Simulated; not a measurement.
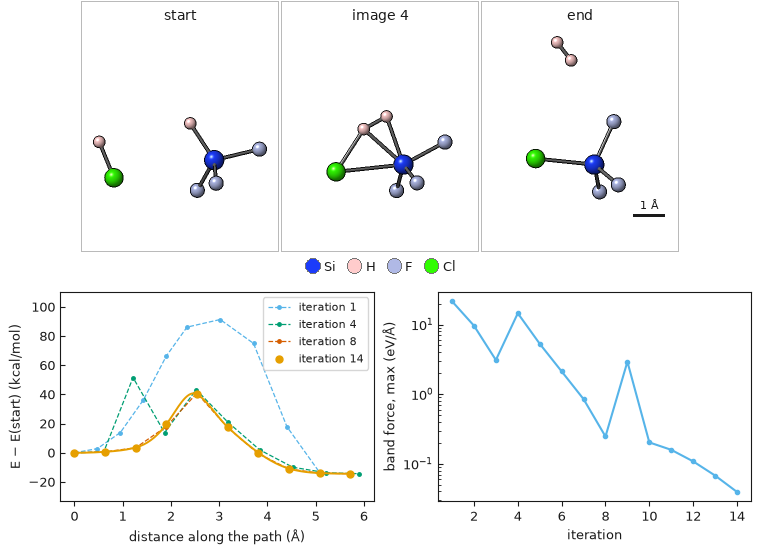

A nudged-elastic-band calculation for SiH₂ClF₃, made up of SiHF3 and HCl. Images are numbered from 0 (start) to 9 (end). The plot follows the band through its iterations. A ball-and-stick model, seen at a tilt.

These are results of an electronic-structure code, RKS B3LYP-D4/def2-SVP, not measurements. Set-up: 8 movable images; no climbing image; force threshold 0.05 eV/Å; iteration limit 60; starting path through a guess of the saddle point.

How did the profile develop, and is the result final?

The run is converged, with reservations. The band converged in 14 iterations. The largest component of the band force went from 22 to 0.039 eV/Å. No image climbed, so unless symmetry puts the highest image on the saddle point, the true maximum along this path can be higher. The first iteration put the highest image at 91.4 kcal/mol. The energy climbs by 40.1 kcal/mol to image 4 and then falls by 54.4 kcal/mol, so the end point sits at −14.3 kcal/mol.

Limits of the set-up: the start holds two separate molecules, 3.2 Å apart at their closest, whose relative position is a soft coordinate.

Timing: the B3LYP-D4/def2-SVP path search behind this (7 atoms in its input) needed 1.9 min of wall time on 2 threads of Intel Xeon 6975P-C (Granite Rapids), with a peak memory of 0.22 GiB. The host was shared, and the program was a development build.
